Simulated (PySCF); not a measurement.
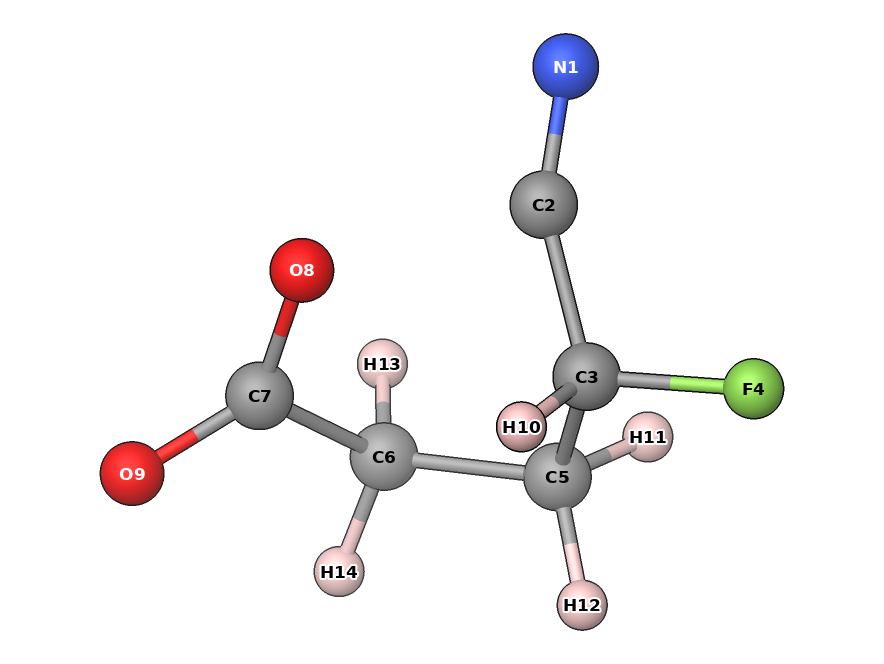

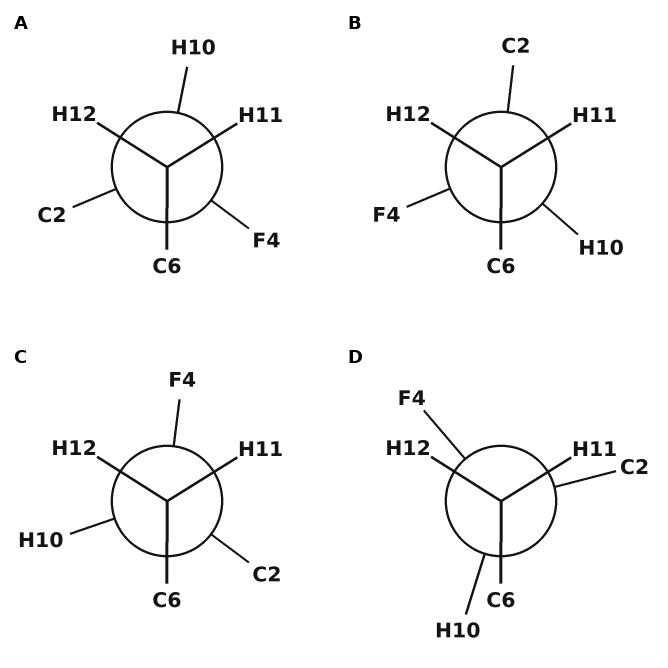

Atoms fade into the background with distance from the viewer. Bonds that would overlap in a projection are set slightly apart. State: charge −1, singlet. Geometry: an image of a reaction path computed with GFN2-xTB, not a minimum.

Which Newman projection shows the view along C5–C3, with C5 in front?

C. The torsion angle C6–C5–C3–F4 is −173°, antiperiplanar (anti).

Time and hardware: the PBE0/pcSseg-1 NMR shielding run behind this (14 atoms in its input) took 27 s on one thread of Arm Neoverse V1, with a peak memory of 0.88 GiB. The host was shared with other jobs, which can slow a run.
